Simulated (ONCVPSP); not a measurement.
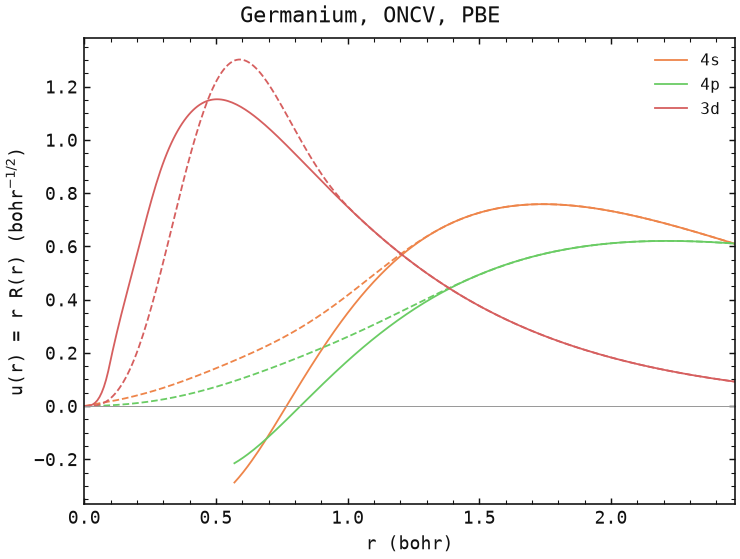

Fig. 1: All-electron valence functions (solid) with their pseudo partners (dashed). The innermost oscillations of some all-electron curves aren't drawn. Reference configuration 3d10 4s2 4p2.

- Matching radii: 4s at 1.64 bohr; 4p at 1.90 bohr; 3d at 1.05 bohr. The curves merge smoothly, so the plot gives these only roughly.
- Nodes of the pseudo-waves: 4s has no node; 4p has no node; 3d has no node. The potential isn't sound: its ghost test gives GHOST(-) flagged for p at -17.3 eV; GHOST(+) flagged for s at 94.1 eV.

# Pseudopotential generation, with input and output: Ge

- system: germanium (Ge, Z = 32), core [Ar], reference valence 3d10 4s2 4p2, valence charge 14.
- method: ONCV potential, PBE, scalar-relativistic, made with ONCVPSP 4.0.1

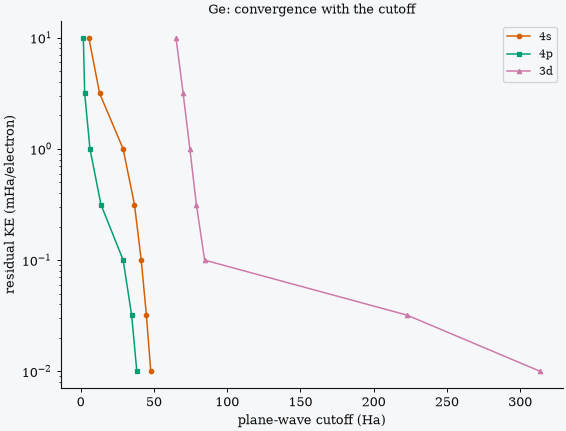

Fig. 2: Residual kinetic energy of the pseudo-waves (the first of each channel, and further valence shells) beyond the plane-wave cutoff, as the generator prints it.

- Cutoffs for 1 mHa per electron: 3d: 75 Ha; 4s: 29 Ha; 4p: 6.4 Ha.
- Hardest wave at 1 mHa per electron: 3d, with rc = 1.05 bohr and qcut = 12.9 1/bohr. The optimisation minimises, but can't always remove, the kinetic energy above qcut²/2 = 83.2 Ha, and a larger rc would as a rule soften the wave at some cost in transferability.
- Cutoffs for the occupied states: 75 Ha for 1 mHa and 85 Ha for 0.1 mHa per electron. The first is set by 3d.

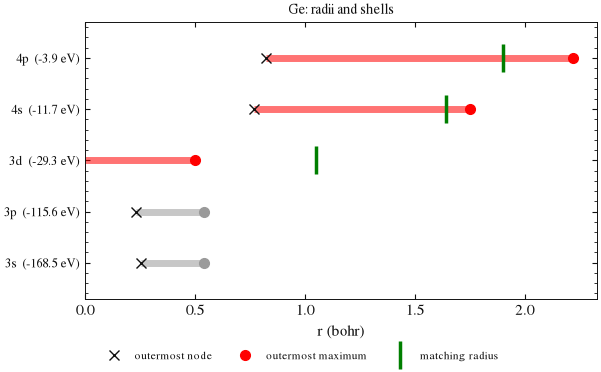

Fig. 3: Outer shells of the all-electron reference atom: each bar runs from the outermost node (or the nucleus) to the outermost maximum of u(r); the tick is the radius chosen for the pseudo-wave. Shells without a tick have no pseudo-wave of their own. Levels, nodes and maxima are from ld1.x, scalar-relativistic.

- Radii against the shells: 3d: 1.05 bohr, outside the maximum; 4s: 1.64 bohr, between node and maximum; 4p: 1.90 bohr, between node and maximum.

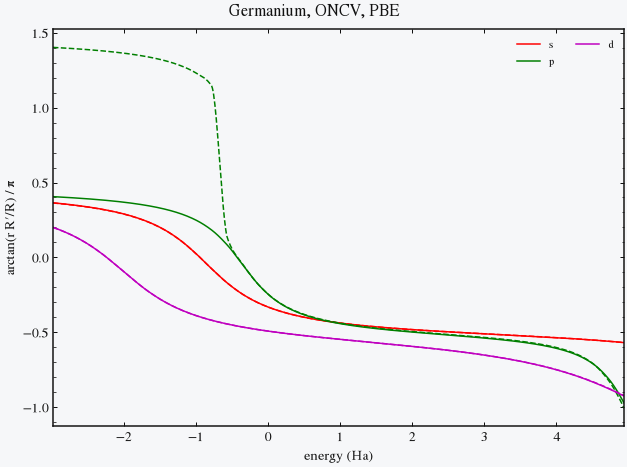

Fig. 4: Unwrapped phase arctan(r R′/R) in units of π against energy, all-electron (solid) and pseudo (dashed); the pseudo phase is matched to the all-electron one at the reference energy. Here R(r) is the radial function. A near-vertical step is a level narrower than the spacing of the points behind the curves. Not drawn: f: not judged.

- Range over which the phases agree within 0.05 rad: s: over the whole range drawn; p: between about -0.5 and 4.8 Ha; d: over the whole range drawn.
- Ghost states: Going away from the reference energies, the phases part by more than π/2 in: p at about -0.7 Ha (below its reference energy, pseudo phase higher, at the flagged ghost). Such a step is either a state that only one of the two atoms has or an ordinary level shifted in energy. The separate test gives: GHOST(-) flagged for p at -17.3 eV; GHOST(+) flagged for s at 94.1 eV.

Input and output of the run follow.

### Input file
```
# ATOM AND REFERENCE CONFIGURATION
# atsym  z   nc   nv     iexc    psfile
  Ge 32.00    5    3        4      upf
#
#   n    l    f
    1    0    2.00
    2    0    2.00
    2    1    6.00
    3    0    2.00
    3    1    6.00
    3    2   10.00
    4    0    2.00
    4    1    2.00
#
# PSEUDOPOTENTIAL AND OPTIMIZATION
# lmax
    2
#
#   l,   rc,      ep,       ncon, nbas, qcut
    0    1.64    0.00    4    7    3.20
    1    1.90    0.00    4    7    3.50
    2    1.05    0.00    3    8   12.90
#
# LOCAL POTENTIAL
# lloc, lpopt,  rc(5),   dvloc0
    4    1    0.70   -1.00
#
# VANDERBILT-KLEINMAN-BYLANDER PROJECTORs
# l, nproj, debl
    0    3    3.40
    1    1    2.60
    2    2    1.60
#
# MODEL CORE CHARGE
# icmod, fcfact, rcfact
    3    5.00    1.45
#
# LOG DERIVATIVE ANALYSIS
# epsh1, epsh2, depsh
   -3.00    5.00    0.02
#
# OUTPUT GRID
# rlmax, drl
    6.00    0.01
#
# TEST CONFIGURATIONS
# ncnf
    4
# nvcnf
#   n    l    f
    3
    3    2   10.00
    4    0    2.00
    4    1    1.00
#
    3
    3    2   10.00
    4    0    2.00
    4    1    0.00
#
    3
    3    2   10.00
    4    0    1.00
    4    1    0.00
#
    3
    3    2    9.00
    4    0    2.00
    4    1    3.00
#
```

Launched with:
```bash
oncvpsp.x < Ge.dat > Ge.out
```

### Output (extracts)
```
ONCVPSP  (Optimized Norm-Conservinng Vanderbilt PSeudopotential)
scalar-relativistic version 4.0.1

#   n    l    f        energy (Ha)
    1    0    2.00    -4.0281571E+02
    2    0    2.00    -5.0412488E+01
    2    1    6.00    -4.4051811E+01
    3    0    2.00    -6.1919266E+00
    3    1    6.00    -4.2489733E+00
    3    2   10.00    -1.0771536E+00
    4    0    2.00    -4.3112376E-01
    4    1    2.00    -1.4315416E-01

Reference configufation results
  iterations    25
  all-electron total energy (Ha)   -2.09883316D+03

Begin loop to  construct optimized pseudo wave functions
and semi-local pseudopoentials for all angular momenta

   Wellstate for l =  0  n =  6
     eigenvalue =   2.9689
     asymptotic potential =   3.4689
     half-point radius =  3.2134

   Wellstate for l =  0  n =  7
     eigenvalue =   6.3689
     asymptotic potential =   6.8689
     half-point radius =  3.0121

Calculating optimized projector #   1

 for l=   0

    Fraction of norm inside rc  0.299282
    Optimizing pswf for qcut=   3.21 a_B^-1,  ecut=   5.16 Ha
    Residual kinetic energy error=  1.32D-02 Ha

    Energy error per electron        Cutoff
         Ha          eV             Ha
         0.01000     0.27211        5.59
         0.00100     0.02721       29.00
         0.00010     0.00272       41.35
         0.00001     0.00027       47.88

Calculating optimized projector #   2

 for l=   0

    Fraction of norm inside rc  0.101669
    Optimizing pswf for qcut=   3.21 a_B^-1,  ecut=   5.16 Ha
    Residual kinetic energy error=  1.80D-01 Ha

    Energy error per electron        Cutoff
         Ha          eV             Ha
         0.01000     0.27211       13.48
         0.00100     0.02721       33.34
         0.00010     0.00272       57.92
         0.00001     0.00027       70.83

Calculating optimized projector #   3

 for l=   0

    Fraction of norm inside rc  0.080384
    Optimizing pswf for qcut=   3.21 a_B^-1,  ecut=   5.16 Ha
    Residual kinetic energy error=  4.22D-01 Ha

    Energy error per electron        Cutoff
         Ha          eV             Ha
         0.01000     0.27211       43.06
         0.00100     0.02721       80.74
         0.00010     0.00272       91.26
         0.00001     0.00027      115.68

Calculating optimized projector #   1

 for l=   1

    Fraction of norm inside rc  0.215446
    Optimizing pswf for qcut=   3.49 a_B^-1,  ecut=   6.09 Ha
    Residual kinetic energy error=  1.12D-03 Ha

    Energy error per electron        Cutoff
         Ha          eV             Ha
         0.01000     0.27211        1.84
         0.00100     0.02721        6.36
         0.00010     0.00272       29.03
         0.00001     0.00027       38.35

   Wellstate for l =  2  n =  4
     eigenvalue =   0.5228
     asymptotic potential =   1.0228
     half-point radius =  3.7230

Calculating optimized projector #   1

 for l=   2

    Fraction of norm inside rc  0.826429
    Optimizing pswf for qcut=  12.90 a_B^-1,  ecut=  83.17 Ha
    Residual kinetic energy error=  1.16D-04 Ha

    Energy error per electron        Cutoff
         Ha          eV             Ha
         0.01000     0.27211       65.08
         0.00100     0.02721       74.56
         0.00010     0.00272       84.63
         0.00001     0.00027      313.68

Calculating optimized projector #   2

 for l=   2

    Fraction of norm inside rc  0.041630
    Optimizing pswf for qcut=  12.90 a_B^-1,  ecut=  83.17 Ha
    Residual kinetic energy error=  2.68D-05 Ha

    Energy error per electron        Cutoff
         Ha          eV             Ha
         0.01000     0.27211       55.02
         0.00100     0.02721       67.97
         0.00010     0.00272       78.03
         0.00001     0.00027      102.59

Construct Vanderbilt / Kleinmman-Bylander projectors

B matrix Hermiticity error, ll=   0
   1   2   -2.2164E-04
   1   3    3.6219E-04
   2   3    2.0152E-04

  Orthonormal projector coefficients  5.1401E+01  1.0547E+01  1.2083E+00

B matrix Hermiticity error, ll=   2
   1   2    1.9400E-04

  Orthonormal projector coefficients -1.0992E+01 -4.1545E+00

Model core correction analysis
  based on d2Exc/dn_idn_j

d2excae - all-electron derivatives

   -3.327379D-02   -5.844769D-03   -2.590945D-03
   -5.844301D-03   -3.187473D-02   -2.444178D-02
   -2.590760D-03   -2.444037D-02   -2.623767D-02

d2excps - pseudofunction derivatives with no core correction

   -5.165188D-02   -6.376354D-03   -2.619096D-03
   -6.375693D-03   -3.298813D-02   -2.491799D-02
   -2.618905D-03   -2.491708D-02   -2.643104D-02

rms 2nd derivative error    6.146834E-03

rmatch, rhocmatch    0.5027   59.7508

Teter function model core charge with specified parameters

d2excps - pseudofunction derivatives with core correction

   -3.870115D-02   -6.139513D-03   -2.553979D-03
   -6.138816D-03   -3.293768D-02   -2.489856D-02
   -2.553775D-03   -2.489764D-02   -2.642343D-02

rms 2nd derivative error    1.862338E-03

Pseudoatom total energy  -90.772358

Diagnostic tests using Vanderbilt-Kleinman-Bylander pseudopotentials
  1 or more projectors used as specified by nproj input data

   l    rcore       rmatch      e in        delta e   norm test  slope test

   0   1.6432996   1.6931938  -0.4311238  -0.0000019   1.0000387   0.9999808
   0   1.6432996   1.6931938   2.9688762   0.0000016   1.0002256   1.0002256
   0   1.6432996   1.6931938   6.3688762   0.0002151   1.0003032   1.0003032

   1   1.9083862   1.9663290  -0.1431542   0.0000006   1.0000031   0.9999947

   2   1.0555193   1.0875672  -1.0771536  -0.0002034   1.0001381   1.0000641
   2   1.0555193   1.0875672   0.5228464   0.0000167   1.0003786   1.0003786

 Testing for bound ghosts
   n   l    E NL Schr. Eq   E Basis Diag.   E Cutoff

   1   0       -0.431126       -0.422161     96.41

       1                       -0.633996     41.85  WARNING - GHOST(-)
   2   1       -0.143154       -0.124618     41.85

   3   2       -1.077357       -1.075514    309.62

 Testing for highly-localized positive-energy ghosts
       l    <radius>/rc     E Basis Diag.   E Cutoff

       0        0.275643        3.457371     96.41  WARNING - GHOST(+)

Test configuration 0

   n   l     f        eae           eps        diff
   1   0  2.0000 -402.81570560
   2   0  2.0000  -50.41248757
   2   1  6.0000  -44.05181077
   3   0  2.0000   -6.19192659
   3   1  6.0000   -4.24897334
   3   2 10.0000   -1.07715362   -1.07735706   -2.03D-04
   4   0  2.0000   -0.43112376   -0.43112563   -1.88D-06
   4   1  2.0000   -0.14315416   -0.14315361    5.51D-07

    Total energies and differences
      AE_ref= -2.09883316D+03  AE_tst= -2.09883316D+03  dif=  0.00D+00
      PS_ref= -9.07723579D+01  PS_tst= -9.07723579D+01  dif= -1.56D-13
      PSP excitation error=  1.56D-13

Test configuration 1

   n   l     f        eae           eps        diff
   1   0  2.0000 -403.15060002
   2   0  2.0000  -50.74465659
   2   1  6.0000  -44.38432619
   3   0  2.0000   -6.52362329
   3   1  6.0000   -4.58069972
   3   2 10.0000   -1.40818962   -1.40792036    2.69D-04
   4   0  2.0000   -0.72980429   -0.73006857   -2.64D-04
   4   1  1.0000   -0.41315242   -0.41326121   -1.09D-04

    Total energies and differences
      AE_ref= -2.09883316D+03  AE_tst= -2.09855959D+03  dif=  2.74D-01
      PS_ref= -9.07723579D+01  PS_tst= -9.04986754D+01  dif=  2.74D-01
      PSP excitation error= -1.12D-04

Test configuration 2

psatom: WARNING lschvkbb convergence error n,l,iter=   2   1  38
ea(ii),et,emin,emax -5.238614E-01 -5.389327E-01 -5.389327E-01 -5.389327E-01
run_config: WARNING for fully non-local PS atom, stg. 1
 WARNING no output for configuration 3

Test configuration 3

psatom: WARNING lschvkbb convergence error n,l,iter=   2   1  23
ea(ii),et,emin,emax -4.696074E-01 -4.926878E-01 -4.926878E-01 -4.926878E-01
run_config: WARNING for fully non-local PS atom, stg. 1
 WARNING no output for configuration 4

Test configuration 4

psatom: WARNING lschvkbb convergence error n,l,iter=   2   1  18
ea(ii),et,emin,emax -1.577744E-01 -1.638685E-01 -1.638685E-01 -1.638685E-01
run_config: WARNING for fully non-local PS atom, stg. 1
 WARNING no output for configuration 5
```

### Results in brief

- outcome: generated, with a ghost state
- cutoffs needed: 75 Ha and 85 Ha (the cutoffs at which the residual kinetic energy of the hardest occupied pseudo-wave falls to 1 and 0.1 mHa per electron)
- ghost test: GHOST(-) flagged for p at -17.3 eV; GHOST(+) flagged for s at 94.1 eV
- configuration tests: 3 of 4 tests not solved
- rms error of d²Exc/dni dnj: 6.15 mHa without and 1.86 mHa with the model core
- largest excitation error among the tests solved: -3.0 meV (all-electron minus pseudo) for 3d10 4s2 4p1
- range over which the phases arctan(r R′/R) at the test radius agree within 0.05 rad (a looser test near the poles than one of phase shifts): s: over the whole range computed; p: between about -0.5 and 4.8 Ha; d: over the whole range computed; f: not judged, local potential alone
- hardware: 1 CPU thread, shared host
- wall time: 3.9 s

### Notes

The potential has a bound ghost state, so it can't be used as it stands. Warnings of the program, in the generation or the tests: psatom: WARNING lschvkbb convergence error n,l,iter= 2 1 18; psatom: WARNING lschvkbb convergence error n,l,iter= 2 1 23; psatom: WARNING lschvkbb convergence error n,l,iter= 2 1 38.
